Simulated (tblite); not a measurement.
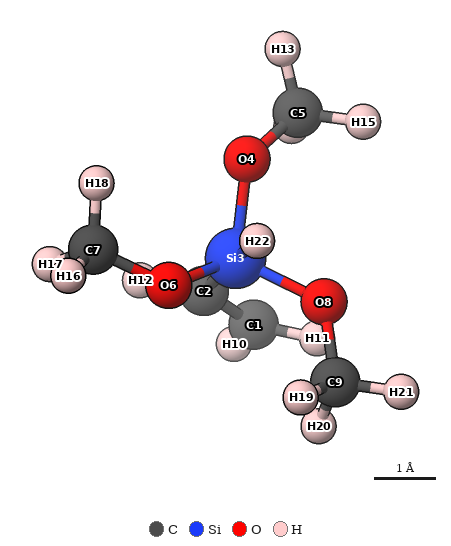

Fig. 1: The input geometry (ball-and-stick view, seen at a tilt; atoms are numbered from 1 in the order of the input). Bond lengths as drawn: C–C 1.35 Å, C–H 1.09 to 1.13 Å, C–O 1.40 Å, C–Si 1.82 Å, H–Si 1.51 Å and O–Si 1.65 to 1.67 Å.

# Geometry relaxation, with input and output: C5H13O3Si (charge −1)

C5H13O3Si, charge −1, computed with GFN2-xTB geometry optimisation, gas phase (tblite 0.8.0).

## Log
```
step      E/eV     max force
  0    -852.84849    6.173
  1    -854.44745    4.086
  2    -855.72500    2.583
  3    -856.15201    1.930
  4    -856.37957    1.161
  5    -856.49386    0.693
  6    -856.59328    0.566
  7    -856.63323    0.494
  8    -856.66893    0.333
  9    -856.69067    0.364
 10    -856.71804    0.429
 11    -856.74559    0.407
 12    -856.76447    0.244
 13    -856.77533    0.217
 14    -856.78406    0.185
 15    -856.79084    0.168
 16    -856.79581    0.124
 17    -856.79861    0.120
 18    -856.80089    0.121
 19    -856.80405    0.149
 20    -856.80806    0.152
 21    -856.81185    0.155
 22    -856.81494    0.154
 23    -856.81768    0.112
 24    -856.82009    0.104
 25    -856.82194    0.093
 26    -856.82334    0.119
 27    -856.82479    0.114
 28    -856.82686    0.110
 29    -856.82936    0.123
 30    -856.83126    0.091
 31    -856.83229    0.055
 32    -856.83301    0.051
 33    -856.83382    0.056
 34    -856.83483    0.073
 35    -856.83591    0.080
 36    -856.83707    0.086
 37    -856.83862    0.107
 38    -856.84100    0.138
 39    -856.84417    0.154
 40    -856.84749    0.138
 41    -856.85064    0.147
 42    -856.85361    0.157
 43    -856.85696    0.150
 44    -856.86092    0.170
 45    -856.86495    0.165
 46    -856.86851    0.169
 47    -856.87123    0.175
 48    -856.87377    0.131
 49    -856.87627    0.111
 50    -856.87913    0.097
 51    -856.88047    0.104
 52    -856.88364    0.095
 53    -856.88641    0.138
 54    -856.89026    0.161
 55    -856.89426    0.136
 56    -856.89799    0.131
 57    -856.90015    0.086
 58    -856.90113    0.068
 59    -856.90177    0.118
 60    -856.90261    0.084
 61    -856.90417    0.081
 62    -856.90513    0.093
 63    -856.90666    0.098
 64    -856.90834    0.114
 65    -856.91091    0.115
 66    -856.91378    0.110
 67    -856.91659    0.124
 68    -856.91938    0.135
 69    -856.92261    0.116
 70    -856.92631    0.103
 71    -856.93049    0.113
 72    -856.93480    0.148
 73    -856.93685    0.228
 74    -856.94298    0.185
 75    -856.94788    0.139
 76    -856.95736    0.196
 77    -856.96240    0.207
 78    -856.96947    0.264
 79    -856.97760    0.263
 80    -856.98565    0.267
 81    -856.98598    0.430
 82    -857.00218    0.192
 83    -857.00905    0.144
 84    -857.01554    0.200
 85    -857.01954    0.120
 86    -857.02275    0.118
 87    -857.02620    0.115
 88    -857.02987    0.136
 89    -857.03373    0.122
 90    -857.03647    0.122
 91    -857.03895    0.078
 92    -857.04039    0.071
 93    -857.04190    0.081
 94    -857.04370    0.104
 95    -857.04589    0.101
 96    -857.04818    0.096
 97    -857.05014    0.143
 98    -857.05183    0.124
 99    -857.05408    0.096
100    -857.05738    0.092
101    -857.05944    0.097
102    -857.06150    0.079
103    -857.06285    0.085
104    -857.06418    0.077
105    -857.06528    0.085
106    -857.06610    0.085
107    -857.06676    0.095
108    -857.06752    0.056
109    -857.06828    0.057
110    -857.06901    0.061
111    -857.07002    0.080
112    -857.07109    0.086
113    -857.07230    0.089
114    -857.07383    0.088
115    -857.07570    0.117
116    -857.07760    0.139
117    -857.07968    0.118
118    -857.08168    0.081
119    -857.08421    0.075
120    -857.08555    0.096
121    -857.08720    0.070
122    -857.08815    0.059
123    -857.08896    0.060
124    -857.08966    0.072
125    -857.09066    0.084
126    -857.09209    0.107
127    -857.09381    0.122
128    -857.09536    0.086
129    -857.09644    0.074
130    -857.09715    0.083
131    -857.09785    0.083
132    -857.09900    0.102
133    -857.10063    0.105
134    -857.10236    0.079
135    -857.10427    0.095
136    -857.10623    0.121
137    -857.10856    0.130
138    -857.11042    0.089
139    -857.11164    0.094
140    -857.11230    0.058
141    -857.11291    0.044
142    -857.11333    0.046
143    -857.11376    0.044
144    -857.11416    0.045
145    -857.11443    0.033
146    -857.11463    0.034
147    -857.11484    0.044
148    -857.11518    0.059
149    -857.11572    0.080
150    -857.11644    0.085
151    -857.11718    0.070
152    -857.11779    0.059
153    -857.11830    0.053
154    -857.11889    0.055
155    -857.11962    0.058
156    -857.12043    0.053
157    -857.12130    0.048
158    -857.12223    0.054
159    -857.12304    0.059
160    -857.12312    0.143
161    -857.12418    0.058
162    -857.12462    0.045
163    -857.12526    0.044
164    -857.12585    0.056
165    -857.12658    0.046
166    -857.12728    0.056
167    -857.12791    0.058
168    -857.12870    0.073
169    -857.12879    0.113
170    -857.13026    0.097
171    -857.13115    0.091
172    -857.13315    0.071
173    -857.13365    0.054
174    -857.13420    0.038
175    -857.13453    0.027
176    -857.13462    0.027
177    -857.13477    0.018
178    -857.13485    0.018
179    -857.13493    0.019
180    -857.13505    0.030
181    -857.13526    0.047
182    -857.13563    0.066
183    -857.13623    0.084
184    -857.13716    0.094
185    -857.13871    0.094
186    -857.14106    0.108
187    -857.14455    0.115
188    -857.14717    0.160
189    -857.14844    0.135
190    -857.15054    0.174
191    -857.15166    0.202
192    -857.15299    0.075
193    -857.15444    0.076
194    -857.15578    0.107
195    -857.15708    0.065
196    -857.15785    0.056
197    -857.15860    0.082
198    -857.15925    0.058
199    -857.16007    0.061
200    -857.16087    0.063
201    -857.16130    0.059
202    -857.16168    0.051
203    -857.16199    0.053
204    -857.16228    0.044
205    -857.16251    0.042
206    -857.16274    0.047
207    -857.16302    0.056
208    -857.16340    0.068
209    -857.16393    0.092
210    -857.16468    0.070
211    -857.16559    0.085
212    -857.16630    0.071
213    -857.16702    0.077
214    -857.16783    0.063
215    -857.16849    0.056
216    -857.16916    0.058
217    -857.16962    0.058
218    -857.16973    0.079
219    -857.17020    0.034
220    -857.17043    0.031
221    -857.17068    0.041
222    -857.17084    0.027
223    -857.17103    0.027
224    -857.17123    0.027
225    -857.17134    0.018
226    -857.17140    0.035
227    -857.17146    0.015
228    -857.17152    0.012
229    -857.17156    0.016
230    -857.17160    0.019
231    -857.17164    0.019
232    -857.17170    0.019
233    -857.17175    0.017
234    -857.17183    0.019
235    -857.17192    0.022
236    -857.17202    0.027
237    -857.17215    0.025
238    -857.17230    0.023
239    -857.17251    0.031
240    -857.17281    0.038
241    -857.17316    0.044
242    -857.17346    0.042
243    -857.17370    0.038
244    -857.17389    0.033
245    -857.17403    0.027
246    -857.17415    0.025
247    -857.17426    0.019
248    -857.17431    0.020
249    -857.17435    0.013
250    -857.17439    0.010
251    -857.17440    0.009
```

## Trajectory as extended XYZ (Å, eV, eV/Å), 5 of the 252 frames kept, from step=0 to step=251
```
22
Properties=species:S:1:pos:R:3:forces:R:3 step=0 energy=-852.84849
C     0.3849    0.1462    2.5327   -0.1680   0.2170  -0.0300
C     0.2612   -0.6501    1.4529    0.5660  -1.0310   2.2500
Si   -0.0304   -0.0489   -0.2440   -1.5870   1.9040  -5.1440
O     1.3345   -0.0789   -1.1677    3.4910  -0.1760   1.1320
C     2.5374    0.5585   -0.8386   -0.2650   0.1150  -0.3580
O    -1.1844   -0.9567   -1.0436   -2.0790  -5.6200   1.4820
C    -1.0098   -2.2435   -1.5587   -0.6430  -0.1900   1.2820
O    -0.5845    1.5235   -0.1919   -1.4590   2.8730   3.6350
C    -1.8837    1.9298    0.1328    0.8330   0.5010   0.5180
H     0.5637   -0.2274    3.5519   -0.0730   0.1660  -0.4480
H     0.2395    1.2332    2.4351    0.1690  -0.6770   0.0900
H     0.4000   -1.7434    1.6389   -0.0720   0.7140  -0.1740
H     3.3126    0.1802   -1.5039    0.1920  -0.0170  -0.1840
H     2.8668    0.3831    0.1844   -0.1270   0.0220   0.3150
H     2.4439    1.6679   -1.0061   -0.0410  -0.7620   0.2260
H    -1.9027   -2.4989   -2.1286   -0.0530  -0.0550  -0.2060
H    -0.9204   -2.9933   -0.7380    0.1150   0.0440  -0.2320
H    -0.1213   -2.3315   -2.1959    0.0350   0.3080   0.0730
H    -2.6477    1.4909   -0.5252    0.2680  -0.2200  -0.0530
H    -2.1442    1.6821    1.1852    0.0370  -0.0400  -0.3100
H    -1.9479    3.0432    0.0319    0.0930  -0.5870   0.0120
H    -0.4518    0.4003   -1.6275    0.7680   2.5130  -3.8730
22
Properties=species:S:1:pos:R:3:forces:R:3 step=63 energy=-856.90666
C     0.4874    0.2401    2.3231   -0.0490   0.0010   0.0330
C     0.4281   -0.4984    1.2262    0.0280   0.0040   0.0200
Si   -0.1503    0.0432   -0.6051   -0.0290   0.0530  -0.0220
O     1.4135    0.0122   -1.2625   -0.0160   0.0200   0.0770
C     2.5107    0.5132   -0.5948    0.0010  -0.0250  -0.0180
O    -1.2313   -1.3180   -0.5271    0.0640   0.0300   0.0020
C    -1.1049   -2.3300   -1.4480   -0.0150   0.0120   0.0120
O    -0.5773    1.6152   -0.1078   -0.0200   0.0050  -0.0490
C    -1.8755    1.9679    0.1557    0.0120   0.0000   0.0000
H     0.7747   -0.1417    3.3032    0.0180   0.0050   0.0010
H     0.2398    1.2911    2.2969   -0.0090   0.0070   0.0030
H     0.7003   -1.5501    1.3453   -0.0020  -0.0120  -0.0080
H     3.4230    0.0719   -1.0144    0.0320  -0.0030  -0.0470
H     2.4695    0.2918    0.4771    0.0020   0.0200  -0.0160
H     2.5566    1.6049   -0.7144    0.0240  -0.0270   0.0360
H    -2.0774   -2.5559   -1.9083   -0.0570  -0.0040  -0.0120
H    -0.7420   -3.2482   -0.9604    0.0180  -0.0030   0.0190
H    -0.3977   -2.0718   -2.2435   -0.0280   0.0410  -0.0200
H    -2.5370    1.7799   -0.7043    0.0360  -0.0690   0.0590
H    -2.2750    1.4175    1.0213   -0.0170  -0.0310  -0.0890
H    -1.9123    3.0428    0.3865    0.0110  -0.0250  -0.0100
H    -0.6073    0.2888   -2.0687   -0.0040   0.0000   0.0290
22
Properties=species:S:1:pos:R:3:forces:R:3 step=126 energy=-857.09209
C     0.5348    0.4139    2.3479   -0.0040  -0.0170   0.0440
C     0.6655   -0.3749    1.2934    0.0240   0.0160  -0.0200
Si    0.1422    0.0321   -0.5723   -0.0360   0.0960  -0.0300
O     1.6902    0.2668   -1.1934   -0.0540   0.0060  -0.0260
C     2.8265    0.5022   -0.4587    0.0040  -0.0220   0.0250
O    -0.7150   -1.4481   -0.4375   -0.0610  -0.0260  -0.0160
C    -1.5488   -1.9743   -1.3931   -0.0200   0.0010   0.0460
O    -0.6481    1.4898   -0.1473   -0.0120   0.0100   0.0350
C    -2.0189    1.4747   -0.0966    0.0690  -0.0130  -0.0240
H     0.7994    0.1149    3.3624    0.0030   0.0150   0.0110
H     0.1471    1.4178    2.2525    0.0250  -0.0280  -0.0240
H     1.0514   -1.3756    1.4899    0.0190  -0.0390  -0.0120
H     3.6947    0.0919   -0.9928    0.0030   0.0060   0.0140
H     2.7650    0.0448    0.5333    0.0280  -0.0030   0.0210
H     2.9820    1.5806   -0.3188    0.0030   0.0350   0.0010
H    -2.5472   -2.1510   -0.9641    0.0090  -0.0030  -0.0140
H    -1.1568   -2.9346   -1.7657   -0.0250   0.0430   0.0320
H    -1.6577   -1.2926   -2.2491    0.0170  -0.0260  -0.0060
H    -2.4516    1.2389   -1.0798   -0.0410  -0.0170  -0.0330
H    -2.3888    0.7199    0.6102   -0.0090  -0.0140   0.0140
H    -2.3820    2.4619    0.2188    0.0070  -0.0160  -0.0110
H    -0.2682    0.1672   -2.0634    0.0500  -0.0030  -0.0280
22
Properties=species:S:1:pos:R:3:forces:R:3 step=188 energy=-857.14717
C     0.5955    0.1938    2.2826   -0.0850  -0.0220   0.0190
C     0.7697   -0.5590    1.2091    0.0390   0.0160   0.1110
Si    0.2471   -0.1461   -0.6331    0.0360  -0.0540   0.0120
O     1.8218    0.2784   -1.1392    0.0880   0.0510   0.0150
C     2.8014    0.8174   -0.3351   -0.0160   0.0010  -0.0350
O    -0.9440   -1.3975   -0.3207    0.0190  -0.0050  -0.0530
C    -1.8478   -1.8454   -1.2443   -0.0220   0.0640  -0.0630
O    -0.5128    1.3460   -0.4303   -0.0510   0.0540  -0.0190
C    -1.8745    1.3891   -0.2519   -0.0790   0.0070  -0.0220
H     0.8852   -0.1009    3.2910    0.0380  -0.0030  -0.0190
H     0.1230    1.1611    2.2103   -0.0010   0.0470   0.0020
H     1.2531   -1.5216    1.3724   -0.0070  -0.0500  -0.0420
H     3.7601    0.8002   -0.8784   -0.1050   0.0330   0.0520
H     2.9164    0.2455    0.5966   -0.0160   0.0660  -0.0540
H     2.5672    1.8601   -0.0621    0.0160  -0.1540  -0.0390
H    -2.8497   -1.4224   -1.0568    0.0140  -0.0240  -0.0120
H    -1.9302   -2.9433   -1.2125    0.0240   0.0280   0.0530
H    -1.5503   -1.5539   -2.2666   -0.0170  -0.0040   0.0370
H    -2.4144    1.2434   -1.2012    0.0570  -0.0270  -0.0190
H    -2.2129    0.6071    0.4357   -0.0060   0.0230   0.0240
H    -2.1644    2.3722    0.1459    0.0610  -0.0340   0.0380
H     0.0760   -0.3579   -2.1354    0.0110  -0.0130   0.0130
22
Properties=species:S:1:pos:R:3:forces:R:3 step=251 energy=-857.17440
C     0.7105   -0.0244    2.3011   -0.0020   0.0010   0.0000
C     0.8004   -0.7912    1.2286    0.0000   0.0020   0.0010
Si    0.3061   -0.3528   -0.5910    0.0040   0.0030   0.0030
O     1.8894    0.1872   -1.0381   -0.0080  -0.0040   0.0000
C     2.5960    1.1111   -0.3075    0.0070   0.0030  -0.0010
O    -1.1378   -1.3423   -0.2404    0.0030   0.0020   0.0050
C    -1.9869   -1.7782   -1.2153   -0.0010   0.0000   0.0030
O    -0.3758    1.1821   -0.6309   -0.0020  -0.0010   0.0000
C    -1.7031    1.4361   -0.3679   -0.0040   0.0000   0.0030
H     1.0384   -0.3311    3.2934    0.0020  -0.0020  -0.0040
H     0.2952    0.9712    2.2476   -0.0020  -0.0010  -0.0040
H     1.2373   -1.7781    1.3632   -0.0010   0.0040   0.0000
H     3.5307    1.3514   -0.8319    0.0070  -0.0010   0.0020
H     2.8436    0.7280    0.6936    0.0010   0.0010   0.0060
H     2.0191    2.0343   -0.1756   -0.0040   0.0010  -0.0040
H    -2.8419   -1.0942   -1.3572   -0.0040   0.0010  -0.0030
H    -2.3879   -2.7693   -0.9526   -0.0020  -0.0010  -0.0010
H    -1.4708   -1.8604   -2.1874    0.0030  -0.0010  -0.0060
H    -2.2741    1.5319   -1.3047   -0.0010   0.0000   0.0050
H    -2.1519    0.6361    0.2258    0.0030  -0.0030   0.0020
H    -1.7919    2.3829    0.1838    0.0020  -0.0010  -0.0020
H     0.3710   -0.9640   -1.9605   -0.0010  -0.0030  -0.0050
```

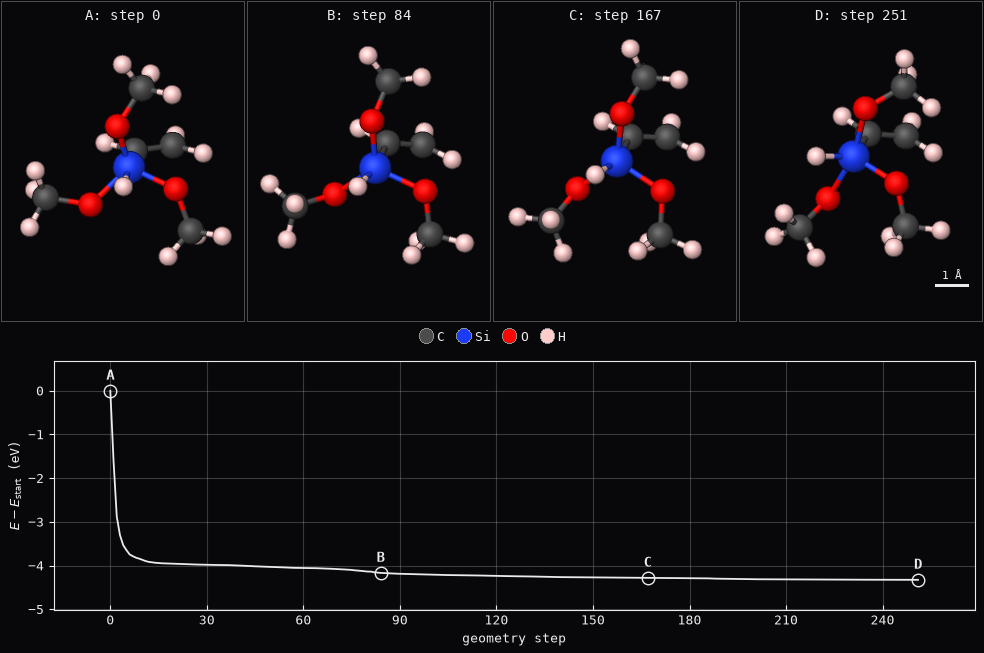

Fig. 2: Frames of the relaxation (ball-and-stick view, seen at a tilt) above the curves, on which the letters mark them (steps are counted from 0).

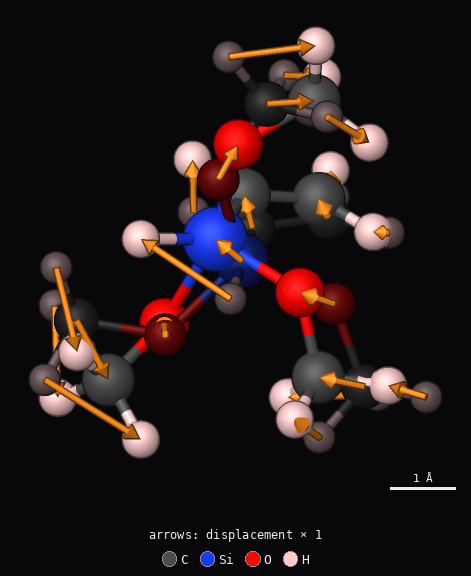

Fig. 3: Start (faint) and end (solid) with the displacements as orange arrows, at true length (ball-and-stick view, seen at a tilt). The two geometries are laid on each other by the best rigid fit. The energy falls by 4.326 eV in 251 geometry steps. The largest force component goes from 5.6 to 0.008 eV/Å. The largest move after the best rigid fit is that of H16, 1.79 Å. By element the largest moves are H 1.79 Å, C 1.10 Å, O 0.94 Å, Si 0.57 Å. Among the contacts that change: Si3–O6 1.672 → 1.785 Å, C2–Si3 1.824 → 1.936 Å, Si3–O4 1.648 → 1.732 Å, O6–C7 1.397 → 1.364 Å. Among the angles that change: O4–Si3–O6 107.1° → 164.4°, O8–Si3–H22 69.9° → 111.6°, C2–Si3–H22 172.9° → 139.0°. (Atoms are counted from 1 in the order of the input.)

The run was set up as follows.

## Input
```
{"job": {"kind": "relax", "xc": "GFN2-xTB", "basis": "xTB"}, "charge": -1, "multiplicity": 1}
C      0.384900     0.146200     2.532700
C      0.261200    -0.650100     1.452900
Si    -0.030400    -0.048900    -0.244000
O      1.334500    -0.078900    -1.167700
C      2.537400     0.558500    -0.838600
O     -1.184400    -0.956700    -1.043600
C     -1.009800    -2.243500    -1.558700
O     -0.584500     1.523500    -0.191900
C     -1.883700     1.929800     0.132800
H      0.563700    -0.227400     3.551900
H      0.239500     1.233200     2.435100
H      0.400000    -1.743400     1.638900
H      3.312600     0.180200    -1.503900
H      2.866800     0.383100     0.184400
H      2.443900     1.667900    -1.006100
H     -1.902700    -2.498900    -2.128600
H     -0.920400    -2.993300    -0.738000
H     -0.121300    -2.331500    -2.195900
H     -2.647700     1.490900    -0.525200
H     -2.144200     1.682100     1.185200
H     -1.947900     3.043200     0.031900
H     -0.451800     0.400300    -1.627500
```

The first line tells a small driver script what to run in tblite; the rest is the geometry in Å.

Launched with:
```bash
OMP_NUM_THREADS=1 python <driver script> task.json out
```

## Key numbers

```json
{"quantity": "outcome", "value": "converged"}
{"quantity": "total energy", "value": "−857.1744 eV"}
{"quantity": "hardware", "value": "1 CPU thread, shared host"}
{"quantity": "wall time", "value": "4 s"}
{"quantity": "peak memory", "value": "0.83 GiB"}
```

Hardware: one thread of Intel Xeon Platinum 8488C. The machine was shared with other jobs.
